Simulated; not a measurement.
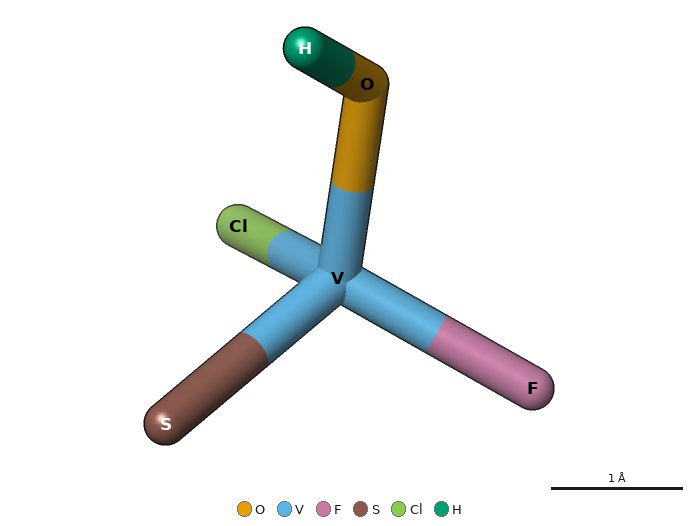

The picture shows the input geometry.

The calculation was set up as follows.

```yaml
crystal:
  periodic: [false, false, false]
  atoms:
    - {symbol: O, position_ang: [-0.455469, 0.323823, 1.266173]}
    - {symbol: V, position_ang: [0.297535, -0.015816, -0.256183]}
    - {symbol: F, position_ang: [1.946023, -0.431979, -0.016260]}
    - {symbol: S, position_ang: [-0.650725, -1.528279, -1.127732]}
    - {symbol: Cl, position_ang: [0.145141, 1.699530, -1.524912]}
    - {symbol: H, position_ang: [-1.240305, -0.111180, 1.612614]}
basis:
  gaussian: {orbitals: def2-SVP}
hamiltonian: {xc: {name: r2SCAN}}
md: {timestep: 1 fs, n_steps: 50, ensemble: nve, temperature: 300, initial_velocities: maxwell_boltzmann, seed: 747}
```

It was started with:

```sh
dft run in.yaml --threads 4 --pin off --events-out ev --progress --plain --max-ram 10444MiB
```

What the program printed (its end):

```
mean field -53812.97087794 eV, -1977.5902040225 hartree, gradient 2.6e-5 eV, S^2 0.000000; 1 other end points of the search recorded, 0 dependent functions left out
the calculation of the forces begins
reference -53812.97091645 eV, -1977.5902054378 hartree; 37, 37 occupied and 63, 63 virtual orbitals, 1131 factors
md step    50: t =    50.00 fs  T =   109.4 K  F+E_penalty+E_count = -53812.97087794 eV  E_kin = 0.056580 eV  conserved = -53812.91429844 eV  (30 SCF iters)
Total energy: -53812.97091645 eV, -1977.5902054378 hartree
Atom 0 at    -0.555476     0.354387     1.248777 Å, force     1.261465     0.199864    -0.652363 eV/Å
Atom 1 at     0.280201    -0.026672    -0.250244 Å, force    -0.844691     0.607518     0.454769 eV/Å
Atom 2 at     1.932346    -0.361304    -0.173678 Å, force     0.762805    -0.302821     0.490122 eV/Å
Atom 3 at    -0.641698    -1.581251    -1.084748 Å, force    -0.238343    -0.265285    -0.277873 eV/Å
Atom 4 at     0.216076     1.712301    -1.478921 Å, force    -0.241111     0.199909    -0.306387 eV/Å
Atom 5 at    -1.300982    -0.144050     1.570944 Å, force    -0.700126    -0.439184     0.291733 eV/Å
Dipole moment:    -0.340272    -0.146662     0.331199 e Å
```

The calculation finished and met its thresholds.

Timing: the run behind this (6 atoms in its input) took 68 s of wall time on 4 threads of Intel Xeon 6975P-C. The host was shared with other jobs. The program was a development build.
